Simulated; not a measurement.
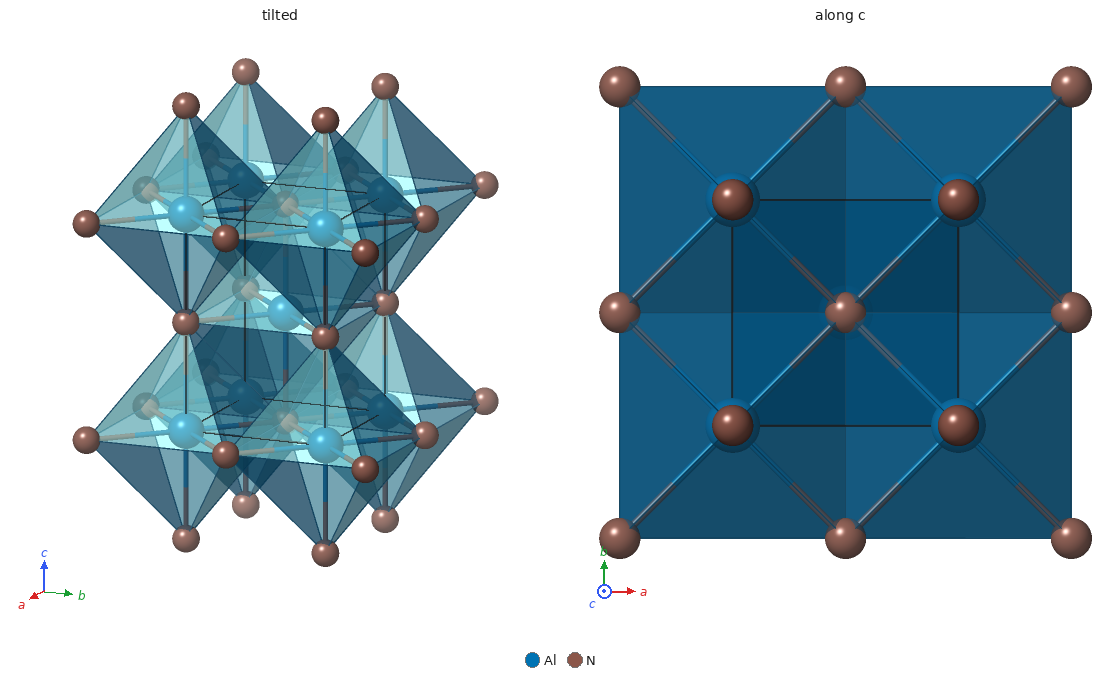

This polyhedral model is shown slightly off an axis and along the c axis. Thin lines show the conventional unit cell, with boundary atoms drawn in all their periodic places. Some neighbours outside the box are added.

AlN, space group I4/mmm (No. 139), a = 2.86 Å, b = 2.86 Å, c = 4.20 Å, α = 90.00°, β = 90.00°, γ = 90.00°.

Theory: DFT, r2SCAN, plane waves, PAW. Numerical settings: 500 eV cutoff, k-points about 0.27 Å⁻¹ apart, no spin polarisation.

**What does the calculation say: metal or gapped?**

An insulator at this level, with a gap of 4.85 eV, indirect; the smallest direct gap is 5.75 eV.

**What is the clamped-ion dielectric constant?**

ε∞ averages 4.9.

Its origin is a structure type filled with these elements by a generator (whether the compound takes this form wasn't checked). The cell was then strained or its atoms displaced on purpose. A calculation with the program used it as input.

Time and hardware: the run behind this (2 atoms in its input) took 30 s of wall time on 2 threads of AMD EPYC 7R13 (Zen 3), with a peak memory of 0.87 GiB. The host was shared, and the program was a development build.
